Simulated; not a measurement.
# Ge12Se12 slab: single point

The task, for Ge12Se12 slab: 2 runs in a chain (single point).

Method: DFT PBE, scalar-relativistic, plane waves, PAW, and further levels as typed in the inputs.

**1. The structure to begin with**

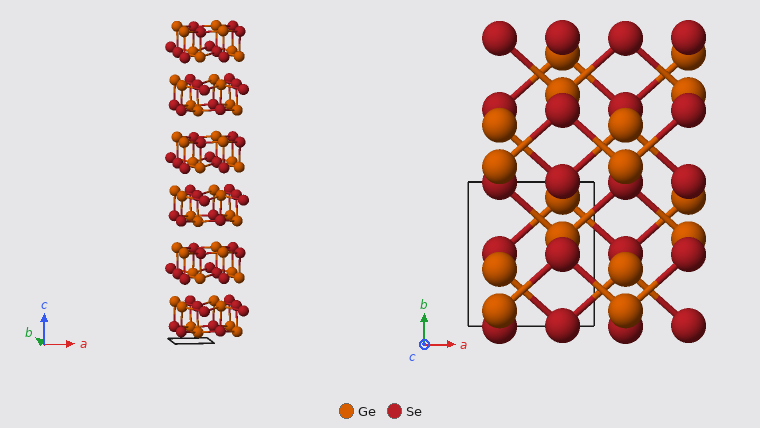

The starting structure, seen from the side (left, normal up) and from above (right) (germanium orange, selenium red). 2×2×1 cells are drawn.

As a file:

```
Ge Se
1.0
     3.83000    0.00000    0.00000
     0.00000    4.38000    0.00000
     0.00000    0.00000   45.75882
Ge Se
12 12
Direct
  0.75000 0.89400 0.17483
  0.25000 0.39400 0.23567
  0.75000 0.60600 0.29273
  0.25000 0.10600 0.35357
  0.75000 0.89400 0.41063
  0.25000 0.39400 0.47147
  0.75000 0.60600 0.52853
  0.25000 0.10600 0.58937
  0.75000 0.89400 0.64643
  0.25000 0.39400 0.70727
  0.75000 0.60600 0.76433
  0.25000 0.10600 0.82517
  0.25000 0.50300 0.18120
  0.75000 0.00300 0.22930
  0.25000 0.99700 0.29910
  0.75000 0.49700 0.34720
  0.25000 0.50300 0.41700
  0.75000 0.00300 0.46510
  0.25000 0.99700 0.53490
  0.75000 0.49700 0.58300
  0.25000 0.50300 0.65280
  0.75000 0.00300 0.70090
  0.25000 0.99700 0.77070
  0.75000 0.49700 0.81880
```

**2. Single point: Ge12Se12 slab, no spin**

A dipole layer in the vacuum cancels the field that periodic copies would set up if the slab's two faces differ.

File input.yaml:

```yaml
crystal:
  lattice:
    - [3.83, 0.0, 0.0]
    - [0.0, 4.38, 0.0]
    - [0.0, 0.0, 45.75882]
  atoms:
    - { symbol: Ge, position: [0.75, 0.894, 0.1748296831] }
    - { symbol: Se, position: [0.25, 0.503, 0.1811963246] }
    - { symbol: Se, position: [0.75, 0.003, 0.2292998377] }
    - { symbol: Ge, position: [0.25, 0.394, 0.2356664792] }
    - { symbol: Ge, position: [0.75, 0.606, 0.2927304507] }
    - { symbol: Se, position: [0.25, 0.997, 0.2990970921] }
    - { symbol: Se, position: [0.75, 0.497, 0.3472006053] }
    - { symbol: Ge, position: [0.25, 0.106, 0.3535672467] }
    - { symbol: Ge, position: [0.75, 0.894, 0.4106312182] }
    - { symbol: Se, position: [0.25, 0.503, 0.4169978596] }
    - { symbol: Se, position: [0.75, 0.003, 0.4651013728] }
    - { symbol: Ge, position: [0.25, 0.394, 0.4714680143] }
    - { symbol: Ge, position: [0.75, 0.606, 0.5285319857] }
    - { symbol: Se, position: [0.25, 0.997, 0.5348986272] }
    - { symbol: Se, position: [0.75, 0.497, 0.5830021404] }
    - { symbol: Ge, position: [0.25, 0.106, 0.5893687818] }
    - { symbol: Ge, position: [0.75, 0.894, 0.6464327533] }
    - { symbol: Se, position: [0.25, 0.503, 0.6527993947] }
    - { symbol: Se, position: [0.75, 0.003, 0.7009029079] }
    - { symbol: Ge, position: [0.25, 0.394, 0.7072695493] }
    - { symbol: Ge, position: [0.75, 0.606, 0.7643335208] }
    - { symbol: Se, position: [0.25, 0.997, 0.7707001623] }
    - { symbol: Se, position: [0.75, 0.497, 0.8188036754] }
    - { symbol: Ge, position: [0.25, 0.106, 0.8251703169] }
scf:
  occupations: { method: gaussian, width: 0.01 }
  n_extra_bands: 4
output:
  forces: true
  stress: false
  write_density: true
  write_potential: true
  elf: true
  volumetric_format: npy
kpoints:
  mp_grid: { grid: [10, 10, 1] }
efield:
  axis: 3
  dipole_correction: true
hamiltonian:
  xc: pbe
```

Command:

```bash
dft run input.yaml --threads 4 --pin off --max-ram 11264MiB --backend cpu --events-out ev --progress --plain --runs-dir out
```

The program printed:

```text
Warning: RAYON_NUM_THREADS=4 ignored (pool sized by the plan → 4); use --threads N
scf.n_extra_bands = 4 over 180 filled bands (N_el = 360.0): the run solves 184 bands
Engine: dft, x86_64-unknown-linux-gnu
Pseudopotentials: kind: paw
Pseudopotential: Ge, paw, valence charge 14, recommended cutoff 420 eV (normal), Ge.paw
Pseudopotential: Se, paw, valence charge 16, recommended cutoff 420 eV (normal), Se.paw
Functional definition: PBE
  parameter kappa = 0.804
  parameter beta = 0.06672455060314922
  exchange = pbe_x(kappa = kappa, mu = beta*pi^2/3)
  correlation = pbe_c(beta = beta)
Crystal: 24 atoms, lattice volume = 767.623 Å³
Basis set: ecut = 420 eV, 15031 PW (Γ), exchange–correlation on 54×60×640 points (8 copies of the dense FFT grid, shifted against one another)
Bands: 184, of which v1, the nominal top of the filled ones, is band 180 counted from 1 (179 counted from 0)
Symmetry: 2 space group operations
k-points: 36 of 100 (time reversal used)
Non-local potential: Ge, projectors of the file, l = 0: 2, l = 1: 2, l = 2: 3, l = 3: 1
Non-local potential: Se, projectors of the file, l = 0: 2, l = 1: 2, l = 2: 3, l = 3: 1
PAW form: soft (Blöchl's): semilocal exchange-correlation on the pseudo side does not see the compensation charge
PAW one-centre angular grid: Ge, 590 points (default); XC on 64 Gauss nodes
PAW one-centre angular grid: Se, 590 points (default); XC on 64 Gauss nodes
Initial density: superposition of atomic densities (neutral atoms: chi_scale 0, normalization atom), corrected by the library's trained network
Initial wavefunctions: pseudopotential atomic-orbital guess
Functional: x = pbe(κ = 0.804, μ = 0.2195149727645171), c = pbe(β = 0.06672455060314922)
SCF iter   1: F=—  HF=-117173.741199 eV  |F-HF|=—  |Δ(HF+E_count)|=         —  Δρ=1.36e-3  dr2=9.20e-2  ethr=1.77e-3  p=0.000 e·Å  D=2.52e-13 V/Å  ΔV_dip=-0.00 eV  dr2_dipole=2.73e-8  V_vac-E_F(+/−)=4.14/4.14 eV  ⟨swp⟩=6.0  Hψ=26200  notcnv=0
efield: sawtooth ramp at fractional position 0.9500 (placed from the atoms, in the widest stretch of the axis that holds none; the zero of the levels goes with the place), width 0.1000; the density the first Hamiltonian is built on has a dipole p = 0.000 e·Å; the dipole correction subtracts the counter field D = 2.52e-13 V/Å, which shifts the + side's vacuum level by -0.00 eV against the − side's; the planar-averaged density in the ramp window peaks in size at 7.1e-5 e/Å³
preconditioner: auto → Resta (q_TF=auto, 2.405 Å⁻¹)  ε∞=2.5  [insulator: Δε(μ)=0.811 eV  Ē_g=16.768 eV  σ=0.010 eV  W_gap=1.00  n_scr=202 (ndim 8)  ℏωp=20.8 eV  f_vac=0.289  D(μ)=0.00/eV (n_scr^D=0)  ε∞_Penn≈2.5  vacuum switching on, ρ_ref=2.0e-2 e/Å³]
SCF iter   2: F=—  HF=-117173.742935 eV  |F-HF|=—  |Δ(HF+E_count)|=   1.74e-3  Δρ=1.12e-3  dr2=2.21e-1  ethr=2.55e-5  p=-0.000 e·Å  D=-2.27e-5 V/Å  ΔV_dip=0.00 eV  dr2_dipole=3.08e-7  V_vac-E_F(+/−)=4.44/4.44 eV  ⟨swp⟩=2.9  Hψ=10558  notcnv=0
SCF iter   3: F=—  HF=-117173.728317 eV  |F-HF|=—  |Δ(HF+E_count)|=   1.46e-2  Δρ=5.32e-4  dr2=1.55e-2  ethr=2.55e-5  p=0.000 e·Å  D=1.06e-5 V/Å  ΔV_dip=-0.00 eV  dr2_dipole=6.56e-8  V_vac-E_F(+/−)=4.19/4.19 eV  ⟨swp⟩=4.2  Hψ=13412  notcnv=0
SCF iter   4: F=—  HF=-117173.728762 eV  |F-HF|=—  |Δ(HF+E_count)|=   4.45e-4  Δρ=3.25e-4  dr2=7.36e-3  ethr=4.31e-6  p=-0.000 e·Å  D=-1.43e-5 V/Å  ΔV_dip=0.00 eV  dr2_dipole=1.24e-7  V_vac-E_F(+/−)=4.20/4.20 eV  ⟨swp⟩=4.1  Hψ=9658  notcnv=0  defer=3
SCF iter   5: F=—  HF=-117173.728392 eV  |F-HF|=—  |Δ(HF+E_count)|=   3.70e-4  Δρ=1.43e-4  dr2=1.36e-4  ethr=2.05e-6  p=0.000 e·Å  D=8.77e-6 V/Å  ΔV_dip=-0.00 eV  dr2_dipole=4.65e-8  V_vac-E_F(+/−)=4.20/4.20 eV  ⟨swp⟩=2.4  Hψ=8072  notcnv=0
SCF iter   6: F=—  HF=-117173.728491 eV  |F-HF|=—  |Δ(HF+E_count)|=   9.96e-5  Δρ=5.64e-5  dr2=6.12e-5  ethr=3.77e-8  p=-0.000 e·Å  D=-3.58e-5 V/Å  ΔV_dip=0.00 eV  dr2_dipole=7.76e-7  V_vac-E_F(+/−)=4.20/4.19 eV  ⟨swp⟩=2.0  Hψ=8633  notcnv=0
SCF iter   7: F=—  HF=-117173.728209 eV  |F-HF|=—  |Δ(HF+E_count)|=   2.82e-4  Δρ=2.00e-5  dr2=1.19e-5  ethr=1.70e-8  p=0.000 e·Å  D=7.40e-5 V/Å  ΔV_dip=-0.00 eV  dr2_dipole=3.30e-6  V_vac-E_F(+/−)=4.19/4.19 eV  ⟨swp⟩=2.0  Hψ=7974  notcnv=0
SCF iter   8: F=—  HF=-117173.728210 eV  |F-HF|=—  |Δ(HF+E_count)|=   9.43e-7  Δρ=1.15e-5  dr2=5.19e-6  ethr=3.30e-9  p=-0.000 e·Å  D=-9.89e-5 V/Å  ΔV_dip=0.00 eV  dr2_dipole=5.89e-6  V_vac-E_F(+/−)=4.19/4.19 eV  ⟨swp⟩=2.0  Hψ=7812  notcnv=0
SCF iter   9: F=—  HF=-117173.728210 eV  |F-HF|=—  |Δ(HF+E_count)|=   5.53e-8  Δρ=7.81e-6  dr2=1.07e-6  ethr=1.44e-9  p=0.000 e·Å  D=3.53e-5 V/Å  ΔV_dip=-0.00 eV  dr2_dipole=7.58e-7  V_vac-E_F(+/−)=4.19/4.19 eV  ⟨swp⟩=2.0  Hψ=7739  notcnv=0
SCF iter  10: F=—  HF=-117173.728210 eV  |F-HF|=—  |Δ(HF+E_count)|=   3.21e-7  Δρ=4.74e-6  dr2=2.16e-7  ethr=2.98e-10  p=0.000 e·Å  D=1.26e-5 V/Å  ΔV_dip=-0.00 eV  dr2_dipole=9.36e-8  V_vac-E_F(+/−)=4.19/4.19 eV  ⟨swp⟩=2.0  Hψ=7951  notcnv=0
SCF iter  11: F=-117173.728210 eV  HF=-117173.728210 eV  |F-HF|=1.31e-8  |Δ(HF+E_count)|=   2.33e-7  Δρ=1.53e-6  dr2=2.17e-8  ethr=2.78e-11  p=0.000 e·Å  D=3.67e-6 V/Å  ΔV_dip=-0.00 eV  dr2_dipole=8.21e-9  V_vac-E_F(+/−)=4.19/4.19 eV  ⟨swp⟩=8.5  Hψ=44627  notcnv=0
SCF 1 converged in 11 iterations: F = -117173.728210 eV  dr2 = 2.17e-8
SCF converged after 11 iterations
Free energy (F): -117173.728210 eV
Harris-Foulkes:  -117173.728210 eV  (|F-HF|=1.31e-8)
Internal energy: -117173.728210 eV  (E = F + TS)
E sigma→0 (E₀):  -117173.728210 eV
Fermi energy:    5.268513 eV
Dipole field:    D = -0.000059 V/Å  (p = -0.000248 e·Å, saw-weighted, corrected)
Work function:   Φ+ = 4.1918 eV   Φ− = 4.1891 eV
Levels:          The Fermi level and band energies are counted from a zero that moves with the ramp; work functions are not
--- Per-component energies (eV) ---
  E_band       = -7570.099062
  E_kinetic    = 2739.883019
  E_local      = -522032.160040  (includes V_loc(G=0)·N_el)
  E_nonlocal   = -2175.926791
  E_hartree    = 258434.783596
  E_xc         = -2156.586755
  E_vxc        = -1949.646247  (∫ρ·V_xc dr)
  E_paw        = -47116.589232  (= ΣΔE_a)
  E_vpaw       = -1021.809555  (= ΣTr[D̂ρ^β])
  E_aug_tail   = -0.003692  (compensation charges beyond the density's cutoff)
  E_efield     = 0.000000  (sawtooth field / dipole correction)
  E_vefield    = 0.000000  (∫n·V_field dr)
  E_ewald      = 195132.871684
  E_smearing   = -0.000000  (= −TS)
  E_closure    = 0.000000  (closes the sum)
  Σ components = -117173.728210   (vs F -117173.728210, Δ=0.00e0)
--- Forces (eV/Å), atoms counted from 1 ---
  atom   1  Ge     0.00000000     0.07660239    -0.02863755
  atom   2  Se     0.00000000    -0.05131017    -0.38047182
  atom   3  Se     0.00000000    -0.06345403     0.10562839
  atom   4  Ge     0.00000000     0.04441157     0.13366564
  atom   5  Ge     0.00000000    -0.01664965    -0.20102340
  atom   6  Se     0.00000000     0.00854207    -0.24739327
  atom   7  Se     0.00000000     0.02266340     0.24712049
  atom   8  Ge     0.00000000    -0.01927077     0.19052070
  atom   9  Ge     0.00000000     0.01845460    -0.19748554
  atom  10  Se     0.00000000    -0.01980001    -0.24807423
  atom  11  Se     0.00000000    -0.02146817     0.24854287
  atom  12  Ge     0.00000000     0.01973712     0.19458051
  atom  13  Ge     0.00000000    -0.01973975    -0.19463034
  atom  14  Se     0.00000000     0.02148003    -0.24849463
  atom  15  Se     0.00000000     0.01978856     0.24812264
  atom  16  Ge     0.00000000    -0.01845246     0.19743882
  atom  17  Ge     0.00000000     0.01927314    -0.19056127
  atom  18  Se     0.00000000    -0.02267270    -0.24708418
  atom  19  Se     0.00000000    -0.00853357     0.24743005
  atom  20  Ge     0.00000000     0.01664804     0.20099114
  atom  21  Ge     0.00000000    -0.04441350    -0.13368758
  atom  22  Se     0.00000000     0.06345931    -0.10561302
  atom  23  Se     0.00000000     0.05130580     0.38049055
  atom  24  Ge     0.00000000    -0.07660103     0.02862855
  max |Σ_I F_I| component: 3.50e-6 eV/Å
--- Band table (eV; the first three rows and the last of 36) ---
  k-point 0: bands = ["-42.7101", "-42.7100", "-42.7094", "-42.7093", "-42.7092", "-42.7091", "-42.7083", "-42.7083", "-42.7033", "-42.7032", "-42.7023", "-42.7022", "-42.6962", "-42.6961", "-42.6953", "-42.6951", "-42.6783", "-42.6782", "-42.6776", "-42.6774", "-42.6768", "-42.6765", "-42.6759", "-42.6758", "-42.6703", "-42.6700", "-42.6697", "-42.6696", "-42.6695", "-42.6694", "-42.6633", "-42.6632", "-42.6631", "-42.6629", "-42.6605", "-42.6604", "-42.6596", "-42.6596", "-42.6564", "-42.6562", "-42.6535", "-42.6534", "-42.6467", "-42.6466", "-42.6457", "-42.6455", "-42.6380", "-42.6378", "-42.6287", "-42.6286", "-42.5899", "-42.5898", "-42.5888", "-42.5886", "-42.5487", "-42.5485", "-42.5415", "-42.5414", "-42.5294", "-42.5292", "-19.6555", "-19.6542", "-19.6523", "-19.6512", "-19.6510", "-19.6504", "-19.6503", "-19.6495", "-19.6487", "-19.6486", "-19.6461", "-19.6460", "-19.6429", "-19.6428", "-19.6417", "-19.6416", "-19.6242", "-19.6239", "-19.6185", "-19.6183", "-19.6182", "-19.6175", "-19.6171", "-19.6157", "-19.6152", "-19.6110", "-19.6108", "-19.6044", "-19.6043", "-19.6036", "-19.6035", "-19.6022", "-19.6020", "-19.6012", "-19.5994", "-19.5990", "-19.5979", "-19.5977", "-19.5961", "-19.5959", "-19.5935", "-19.5934", "-19.5885", "-19.5884", "-19.5714", "-19.5713", "-19.5626", "-19.5624", "-19.5615", "-19.5613", "-19.5575", "-19.5574", "-19.5474", "-19.5473", "-19.5301", "-19.5299", "-19.5183", "-19.5182", "-19.5068", "-19.5066", "-9.6832", "-9.6238", "-9.5417", "-9.4475", "-9.3609", "-9.3222", "-8.1852", "-8.0633", "-7.9191", "-7.7832", "-7.6796", "-7.6291", "-3.2660", "-3.1776", "-3.0458", "-2.8825", "-2.7187", "-2.6141", "-0.9640", "-0.7923", "-0.6492", "-0.5438", "-0.4652", "-0.4487", "-0.3982", "-0.2142", "0.0850", "0.4287", "0.7531", "1.0829", "1.1721", "1.2826", "1.4509", "1.5187", "1.5322", "1.5848", "1.6331", "1.6669", "1.6782", "1.7884", "1.8939", "1.9507", "2.8778", "2.8841", "2.9209", "3.0406", "3.0511", "3.0613", "3.2248", "3.2418", "3.3785", "3.4977", "3.5614", "3.6071", "4.1605", "4.3150", "4.5069", "4.6828", "4.8067", "4.8313", "5.6855", "6.1111", "6.7465", "7.2738"]
[... 3 lines left out ...]
```

Run time: 2.2 min. Hardware: 4 threads of Intel Xeon 6975P-C (Granite Rapids), shared host; peak memory 5.4 GiB.

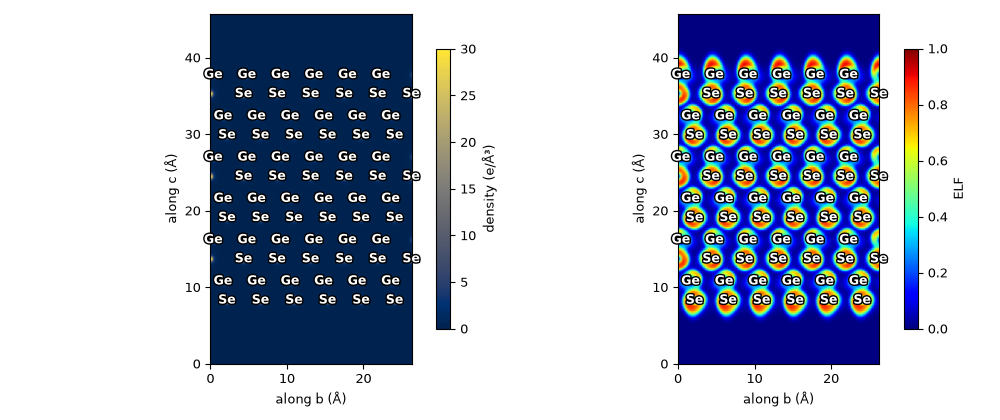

Density (left) and ELF (right) in a lattice plane of the grid's cell (edges 4.38 and 45.76 Å, at 0.250 of the third edge), which holds Se and Ge. Only atoms in the plane are labelled; the density scale stops at 30.03 e/Å³. Both are smooth fields of the valence electrons: close to the nuclei they are not physical.

The highest ELF values outside the cores: 0.90 beside Ge, off the lines to its neighbours, 1.5 Å from Ge; 0.87 beside Se, off the lines to its neighbours, 0.9 Å from Se; 0.81 on the Se–Ge line, 0.9 Å from Se.

**3. Single point: LDA**

It takes the final geometry of step 2.

input.yaml, as its differences from that of step 2:

```diff
@@ -33,9 +33,3 @@
   n_extra_bands: 4
-output:
-  forces: true
-  stress: false
-  write_density: true
-  write_potential: true
-  elf: true
-  volumetric_format: npy
+output: {}
 kpoints:
@@ -46,2 +40,2 @@
 hamiltonian:
-  xc: pbe
+  xc: lda
```

Command:

```bash
dft run input.yaml --threads 4 --pin off --max-ram 11264MiB --backend cpu --events-out ev --progress --plain --runs-dir out
```

The program printed, shortened:

```text
Warning: RAYON_NUM_THREADS=4 ignored (pool sized by the plan → 4); use --threads N
scf.n_extra_bands = 4 over 180 filled bands (N_el = 360.0): the run solves 184 bands
[...]
[... 3 set-up lines as earlier in the session ...]
Functional definition: SPW92
[...]
Crystal: 24 atoms, lattice volume = 767.623 Å³
Basis set: ecut = 420 eV, 15031 PW (Γ)
Bands: 184, of which v1, the nominal top of the filled ones, is band 180 counted from 1 (179 counted from 0)
[... 1 set-up line as earlier in the session ...]
k-points: 36 of 100 (time reversal used)
[...]
SCF iter   1: F=—  HF=-115192.381910 eV  |F-HF|=—  |Δ(HF+E_count)|=         —  Δρ=3.84e-3  dr2=1.23e-1  ethr=1.77e-3  p=0.000 e·Å  D=2.52e-13 V/Å  ΔV_dip=-0.00 eV  dr2_dipole=4.62e-8  V_vac-E_F(+/−)=4.49/4.49 eV  ⟨swp⟩=6.0  Hψ=26239  notcnv=0
[...]
SCF iter  11: F=-115192.341136 eV  HF=-115192.341136 eV  |F-HF|=1.79e-8  |Δ(HF+E_count)|=   6.18e-8  Δρ=9.14e-7  dr2=1.56e-8  ethr=2.78e-11  p=0.000 e·Å  D=2.07e-6 V/Å  ΔV_dip=-0.00 eV  dr2_dipole=3.19e-9  V_vac-E_F(+/−)=4.47/4.47 eV  ⟨swp⟩=4.0  Hψ=18777  notcnv=0
[...]
SCF converged after 11 iterations
Free energy (F): -115192.341136 eV
[...]
E sigma→0 (E₀):  -115192.341136 eV
Fermi energy:    4.940092 eV
Dipole field:    D = -0.000037 V/Å  (p = -0.000156 e·Å, saw-weighted, corrected)
Work function:   Φ+ = 4.4690 eV   Φ− = 4.4673 eV
Levels:          The Fermi level and band energies are counted from a zero that moves with the ramp; work functions are not
[...]
--- Band table (eV; the first three rows and the last of 36) ---
[...]
```

Wall time 1.9 min (4 threads of Intel Xeon 6975P-C (Granite Rapids), shared host); peak memory 5.4 GiB.

**4. Summary of results**

```
step  level  energy (eV)  gap on the mesh (eV)     time
   2    PBE  -117173.728                  0.83  2.2 min
   3    LDA  -115192.341                  0.78  1.9 min
```

Totals of different systems or levels have different zeros; only balanced differences at one level mean anything.

The rows set the runs side by side; convergence of the settings was not tested in this session.

The gaps are Kohn-Sham values of a semilocal functional, not quasiparticle or optical gaps. Such gaps usually fall short of the measured ones.
